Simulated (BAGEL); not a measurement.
# C2H5AlS (SMILES C=C[S][AlH2]), step by step

Aim: a series of 17 runs (RI-MP2/STO-3G, RI-MP2/3-21G, RI-MP2/6-31G, RI-MP2/6-31G*, RI-MP2/6-31G**, RI-MP2/6-311G**, RI-MP2/6-311++G**, RI-MP2/6-311++G(2d,2p), and more) of C2H5AlS. 

Program for the calculation: BAGEL 1.2.2.

1 further run of the same task is left out (set aside as unsound or not needed).

### 1 The system as given

C2H5AlS: 9 atoms, total charge 0, spin state singlet. As SMILES, `C=C[S][AlH2]`. One bond was lengthened or shortened from a relaxed shape.

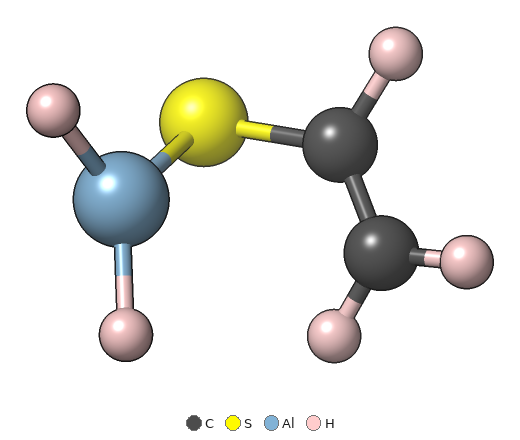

The structure, seen from a chosen angle (carbon dark grey, sulfur yellow, aluminium light blue, hydrogen pink).

### 2 The energy at RI-MP2/STO-3G (density fitting with qzvpp-jkfit, property bond stretch) (run 1)

Contents of job.json:

```json
{ "bagel" : [

{
  "title" : "molecule",
  "basis" : "sto-3g",
  "df_basis" : "qzvpp-jkfit",
  "angstrom" : "true",
  "geometry" : [
    { "atom" : "C", "xyz" : [   -0.588398,    1.064344,    0.601210 ] },
    { "atom" : "C", "xyz" : [    0.672802,    0.710694,    0.383240 ] },
    { "atom" : "S", "xyz" : [    1.365352,   -0.864096,    0.862590 ] },
    { "atom" : "Al", "xyz" : [   -0.103458,   -1.604086,   -0.593790 ] },
    { "atom" : "H", "xyz" : [   -0.943798,    2.047264,    0.338100 ] },
    { "atom" : "H", "xyz" : [   -1.283798,    0.405454,    1.101920 ] },
    { "atom" : "H", "xyz" : [    1.468660,    1.462100,   -0.080960 ] },
    { "atom" : "H", "xyz" : [   -1.613328,   -1.681546,   -0.329000 ] },
    { "atom" : "H", "xyz" : [    0.447032,   -2.086736,   -1.945630 ] }
  ]
},
{ "title" : "hf" },
{ "title" : "mp2", "ncore" : 12 }

]}
```

Command:

```console
BAGEL_NUM_THREADS=1 BAGEL job.json > job.out
```

What it wrote:

```text
* using 1 threads per process

  ===============================================================
  ===============================================================

  *** Geometry ***

  { "atom" : "C", "xyz" : [     -1.111911,      2.011319,      1.136122 ] },
  { "atom" : "C", "xyz" : [      1.271412,      1.343017,      0.724219 ] },
  { "atom" : "S", "xyz" : [      2.580141,     -1.632905,      1.630059 ] },
[... 5 lines of this table left out ...]
  { "atom" : "H", "xyz" : [      0.844768,     -3.943360,     -3.676708 ] },

[... 23 lines left out ...]
    * SCF iteration converged.
[... 1 line left out ...]
    * Permanent dipole moment:
[... 2 lines left out ...]
    * METHOD: HF                                   0.80

  *** RHF ***

  === Nuclear Repulsion ===
   188.0485062482

      * DIIS with orbital gradients will be used.

  === RHF iteration (sto-3g) ===
      0       -709.87138365          0.00000000           0.05
    * SCF iteration converged.

    * Permanent dipole moment:
           (    0.321854,     0.130270,     0.314286) a.u.

  === DF-MP2 calculation ===

    * freezing 12 orbitals
    * 3-index integral transformation done
    * assembly done

      MP2 correlation energy:   -0.1747425297      0.01

      MP2 total energy:       -710.0461261846

    * METHOD: MP2                                  0.13

  ===============================================================
```

Wall time 1.9 s (1 thread of Intel Xeon at 2.50GHz (Skylake/Cascade Lake), shared host); peak memory 0.08 GiB.

### 3 A single-point energy at RI-MP2/3-21G (density fitting with tzvpp-jkfit, property bond stretch) (run 2)

Contents of job.json:

```json
{ "bagel": [

{
  "title": "molecule",
  "basis": "3-21g",
  "df_basis": "tzvpp-jkfit",
  "angstrom": true,
  "geometry": [
    { "atom": "C", "xyz": [      -0.516030,       1.132670,       0.559000 ] },
    { "atom": "C", "xyz": [       0.745170,       0.779020,       0.341030 ] },
    { "atom": "S", "xyz": [       1.437720,      -0.795770,       0.820380 ] },
    { "atom": "Al", "xyz": [      -0.031090,      -1.535760,      -0.636000 ] },
    { "atom": "H", "xyz": [      -0.871430,       2.115590,       0.295890 ] },
    { "atom": "H", "xyz": [      -1.211430,       0.473780,       1.059710 ] },
    { "atom": "H", "xyz": [       1.468660,       1.462100,      -0.080960 ] },
    { "atom": "H", "xyz": [      -1.540960,      -1.613220,      -0.371210 ] },
    { "atom": "H", "xyz": [       0.519400,      -2.018410,      -1.987840 ] }
  ]
},

{
  "title": "hf"
},

{
  "title": "mp2",
  "ncore": 12
}

]}
```

Command:

```console
BAGEL_NUM_THREADS=1 BAGEL job.json > job.out
```

What it wrote:

```text
* using 1 threads per process

  ===============================================================
  ===============================================================

  *** Geometry ***

  { "atom" : "C", "xyz" : [     -0.975155,      2.140436,      1.056357 ] },
  { "atom" : "C", "xyz" : [      1.408167,      1.472134,      0.644453 ] },
  { "atom" : "S", "xyz" : [      2.716897,     -1.503787,      1.550294 ] },
[... 5 lines of this table left out ...]
  { "atom" : "H", "xyz" : [      0.981524,     -3.814242,     -3.756473 ] },

[... 23 lines left out ...]
    * SCF iteration converged.
[... 1 line left out ...]
    * Permanent dipole moment:
[... 2 lines left out ...]
    * METHOD: HF                                   1.51

  *** RHF ***

  === Nuclear Repulsion ===
   188.5558850690

      * DIIS with orbital gradients will be used.

  === RHF iteration (3-21g) ===
      0       -714.34072562          0.00000000           0.06
    * SCF iteration converged.

    * Permanent dipole moment:
           (    0.717990,    -0.403222,     0.398296) a.u.

  === DF-MP2 calculation ===

    * freezing 12 orbitals
    * 3-index integral transformation done
    * assembly done

      MP2 correlation energy:   -0.2689128545      0.02

      MP2 total energy:       -714.6096384750

    * METHOD: MP2                                  0.15

  ===============================================================
```

It took 2.7 s on 1 thread of Intel Xeon at 2.50GHz (Skylake/Cascade Lake), shared host; peak memory 0.087 GiB.

Runs 3 to 11 aren't shown in full; the table further down has their settings and results.

### 4 The energy at RI-MP2/6-311++G(d,p) (density fitting with qzvpp-jkfit, property bond stretch) (run 12)

Contents of input.json:

```json
{ "bagel": [

{
  "title": "molecule",
  "basis": "6-311++gss.json",
  "df_basis": "qzvpp-jkfit",
  "angstrom": true,
  "geometry": [
    { "atom": "C", "xyz": [   -0.516030,    1.132670,    0.559000 ] },
    { "atom": "C", "xyz": [    0.745170,    0.779020,    0.341030 ] },
    { "atom": "S", "xyz": [    1.437720,   -0.795770,    0.820380 ] },
    { "atom": "Al", "xyz": [   -0.031090,   -1.535760,   -0.636000 ] },
    { "atom": "H", "xyz": [   -0.871430,    2.115590,    0.295890 ] },
    { "atom": "H", "xyz": [   -1.211430,    0.473780,    1.059710 ] },
    { "atom": "H", "xyz": [    1.468660,    1.462100,   -0.080960 ] },
    { "atom": "H", "xyz": [   -1.540960,   -1.613220,   -0.371210 ] },
    { "atom": "H", "xyz": [    0.519400,   -2.018410,   -1.987840 ] }
  ]
},
{ "title": "hf" },
{ "title": "mp2", "ncore": 12 }

]}
```

The basis set 6-311++G** is read from a file made from the Basis Set Exchange's data (not shown).

Command:

```console
BAGEL_NUM_THREADS=1 BAGEL input.json > input.out
```

What it wrote:

```text
* using 1 threads per process

  ===============================================================
  ===============================================================

  *** Geometry ***

  { "atom" : "C", "xyz" : [     -0.975155,      2.140436,      1.056357 ] },
  { "atom" : "C", "xyz" : [      1.408167,      1.472134,      0.644453 ] },
  { "atom" : "S", "xyz" : [      2.716897,     -1.503787,      1.550294 ] },
[... 5 lines of this table left out ...]
  { "atom" : "H", "xyz" : [      0.981524,     -3.814242,     -3.756473 ] },

[... 23 lines left out ...]
    * SCF iteration converged.
[... 1 line left out ...]
    * Permanent dipole moment:
[... 2 lines left out ...]
    * METHOD: HF                                   4.90

  *** RHF ***

  === Nuclear Repulsion ===
   188.5558850690

      * DIIS with orbital gradients will be used.

  === RHF iteration (6-311++gss.json) ===
      0       -718.11384760          0.00000000           0.31
    * SCF iteration converged.

    * Permanent dipole moment:
           (    0.473350,    -0.443105,     0.163653) a.u.

  === DF-MP2 calculation ===

    * freezing 12 orbitals
    * 3-index integral transformation done
    * assembly done

      MP2 correlation energy:   -0.4852142386      0.18

      MP2 total energy:       -718.5990618369

    * METHOD: MP2                                  0.90

  ===============================================================
```

Wall time 7.5 s (1 thread of Intel Xeon at 2.50GHz (Skylake/Cascade Lake), shared host); peak memory 0.2 GiB.

Runs 13 to 16 aren't shown in full; the table further down has their settings and results.

### 5 The energy at RI-MP2/6-311++G(3df,3pd) (density fitting with qzvpp-jkfit, property bond stretch) (run 17)

Contents of calc.json:

```json
{ "bagel" : [

{
  "title" : "molecule",
  "basis" : "6-311++g_3df_3pd_.json",
  "df_basis" : "qzvpp-jkfit",
  "angstrom" : true,
  "geometry" : [
    { "atom" : "C", "xyz" : [      -0.588398,       1.064344,       0.601210 ] },
    { "atom" : "C", "xyz" : [       0.672802,       0.710694,       0.383240 ] },
    { "atom" : "S", "xyz" : [       1.365352,      -0.864096,       0.862590 ] },
    { "atom" : "Al", "xyz" : [      -0.103458,      -1.604086,      -0.593790 ] },
    { "atom" : "H", "xyz" : [      -0.943798,       2.047264,       0.338100 ] },
    { "atom" : "H", "xyz" : [      -1.283798,       0.405454,       1.101920 ] },
    { "atom" : "H", "xyz" : [       1.468660,       1.462100,      -0.080960 ] },
    { "atom" : "H", "xyz" : [      -1.613328,      -1.681546,      -0.329000 ] },
    { "atom" : "H", "xyz" : [       0.447032,      -2.086736,      -1.945630 ] }
  ]
},

{ "title" : "hf" },

{ "title" : "mp2", "ncore" : 12 }

]}
```

The basis set 6-311++G(3df,3pd) is read from a file made from the Basis Set Exchange's data (not shown).

Command:

```console
BAGEL_NUM_THREADS=1 BAGEL calc.json > calc.out
```

What it wrote:

```text
* using 1 threads per process

  ===============================================================
  ===============================================================

  *** Geometry ***

  { "atom" : "C", "xyz" : [     -1.111911,      2.011319,      1.136122 ] },
  { "atom" : "C", "xyz" : [      1.271412,      1.343017,      0.724219 ] },
  { "atom" : "S", "xyz" : [      2.580141,     -1.632905,      1.630059 ] },
[... 5 lines of this table left out ...]
  { "atom" : "H", "xyz" : [      0.844768,     -3.943360,     -3.676708 ] },

[... 23 lines left out ...]
    * SCF iteration converged.
[... 1 line left out ...]
    * Permanent dipole moment:
[... 2 lines left out ...]
    * METHOD: HF                                  12.87

  *** RHF ***

  === Nuclear Repulsion ===
   188.0485062482

      * DIIS with orbital gradients will be used.

  === RHF iteration (6-311++g_3df_3pd_.json) ===
      0       -718.12568392          0.00000000           0.62
    * SCF iteration converged.

    * Permanent dipole moment:
           (    0.411785,    -0.462892,     0.085575) a.u.

  === DF-MP2 calculation ===

    * freezing 12 orbitals
    * 3-index integral transformation done
    * assembly done

      MP2 correlation energy:   -0.5841425042      0.68

      MP2 total energy:       -718.7098264254

    * METHOD: MP2                                  2.27

  ===============================================================
```

Wall time 18 s (1 thread of Intel Xeon at 2.50GHz (Skylake/Cascade Lake), shared host); peak memory 0.46 GiB.

### 6 All runs side by side

```csv
run,level,integral approximation,partner,energy (Eh),correlation energy (mEh),wall time
1,"RI-MP2/STO-3G (density fitting with qzvpp-jkfit, property bond stretch)",qzvpp-jkfit,bond moved,-710.046126,-174.7,1.9 s
2,"RI-MP2/3-21G (density fitting with tzvpp-jkfit, property bond stretch)",tzvpp-jkfit,base,-714.609638,-268.9,2.7 s
3,"RI-MP2/3-21G (density fitting with tzvpp-jkfit, property bond stretch)",tzvpp-jkfit,bond moved,-714.603821,-271.0,3 s
4,"RI-MP2/6-31G (density fitting with qzvpp-jkfit, property bond stretch)",qzvpp-jkfit,base,-718.221252,-266.1,3 s
5,"RI-MP2/6-31G (density fitting with qzvpp-jkfit, property bond stretch)",qzvpp-jkfit,bond moved,-718.215811,-268.7,2.3 s
6,"RI-MP2/6-31G* (density fitting with qzvpp-jkfit, spherical functions, property bond stretch)",qzvpp-jkfit,base,-718.471118,-422.8,2.9 s
7,"RI-MP2/6-31G* (density fitting with qzvpp-jkfit, spherical functions, property bond stretch)",qzvpp-jkfit,bond moved,-718.465526,-424.8,4.2 s
8,"RI-MP2/6-31G** (density fitting with qzvpp-jkfit, spherical functions, property bond stretch)",qzvpp-jkfit,base,-718.509962,-454.1,4.5 s
9,"RI-MP2/6-31G** (density fitting with qzvpp-jkfit, spherical functions, property bond stretch)",qzvpp-jkfit,bond moved,-718.503837,-455.4,4.5 s
10,"RI-MP2/6-311G** (density fitting with qzvpp-jkfit, property bond stretch)",qzvpp-jkfit,base,-718.593618,-482.2,5.7 s
11,"RI-MP2/6-311G** (density fitting with qzvpp-jkfit, property bond stretch)",qzvpp-jkfit,bond moved,-718.588069,-483.9,6.3 s
12,"RI-MP2/6-311++G** (density fitting with qzvpp-jkfit, property bond stretch)",qzvpp-jkfit,base,-718.599062,-485.2,7.5 s
13,"RI-MP2/6-311++G** (density fitting with qzvpp-jkfit, property bond stretch)",qzvpp-jkfit,bond moved,-718.593540,-486.9,7.5 s
14,"RI-MP2/6-311++G(2d,2p) (density fitting with qzvpp-jkfit, property bond stretch)",qzvpp-jkfit,base,-718.645199,-519.9,10 s
15,"RI-MP2/6-311++G(2d,2p) (density fitting with qzvpp-jkfit, property bond stretch)",qzvpp-jkfit,bond moved,-718.638978,-521.3,11 s
16,"RI-MP2/6-311++G(3df,3pd) (density fitting with qzvpp-jkfit, property bond stretch)",qzvpp-jkfit,base,-718.715802,-582.6,18 s
17,"RI-MP2/6-311++G(3df,3pd) (density fitting with qzvpp-jkfit, property bond stretch)",qzvpp-jkfit,bond moved,-718.709826,-584.1,18 s
```

### 7 What came out

| quantity | value |
| --- | --- |
| run 17, RI-MP2/6-311++G(3df,3pd): total energy | -718.70983 Eh |
| run 17, RI-MP2/6-311++G(3df,3pd): correlation energy (12 core orbitals frozen) | -584.1 mEh |
| energy change with the C2–H7 bond stretched from 1.081 to 1.189 Å, RI-MP2/3-21G | 0.158 eV |
| energy change with the C2–H7 bond stretched from 1.081 to 1.189 Å, RI-MP2/6-31G | 0.148 eV |
| energy change with the C2–H7 bond stretched from 1.081 to 1.189 Å, RI-MP2/6-31G* | 0.152 eV |
| energy change with the C2–H7 bond stretched from 1.081 to 1.189 Å, RI-MP2/6-31G** | 0.167 eV |
| energy change with the C2–H7 bond stretched from 1.081 to 1.189 Å, RI-MP2/6-311G** | 0.151 eV |
| energy change with the C2–H7 bond stretched from 1.081 to 1.189 Å, RI-MP2/6-311++G** | 0.150 eV |
| energy change with the C2–H7 bond stretched from 1.081 to 1.189 Å, RI-MP2/6-311++G(2d,2p) | 0.169 eV |
| energy change with the C2–H7 bond stretched from 1.081 to 1.189 Å, RI-MP2/6-311++G(3df,3pd) | 0.163 eV |

At RI-MP2/3-21G: with the C2–H7 bond stretched from 1.081 to 1.189 Å the energy rises by 0.16 eV (3.7 kcal/mol). The first shape isn't relaxed at this level, so the change isn't measured from a minimum. At RI-MP2/6-31G: with the C2–H7 bond stretched from 1.081 to 1.189 Å the energy rises by 0.15 eV (3.4 kcal/mol). At RI-MP2/6-31G*: with the C2–H7 bond stretched from 1.081 to 1.189 Å the energy rises by 0.15 eV (14.7 kJ/mol). At RI-MP2/6-31G**: with the C2–H7 bond stretched from 1.081 to 1.189 Å the energy rises by 0.17 eV (16.1 kJ/mol). At RI-MP2/6-311G**: with the C2–H7 bond stretched from 1.081 to 1.189 Å the energy rises by 0.15 eV (14.6 kJ/mol). At RI-MP2/6-311++G**: with the C2–H7 bond stretched from 1.081 to 1.189 Å the energy rises by 0.15 eV (3.5 kcal/mol). In run 1 the basis is minimal, so the values are rough. All runs together took 1.9 min, the longest 18 s.
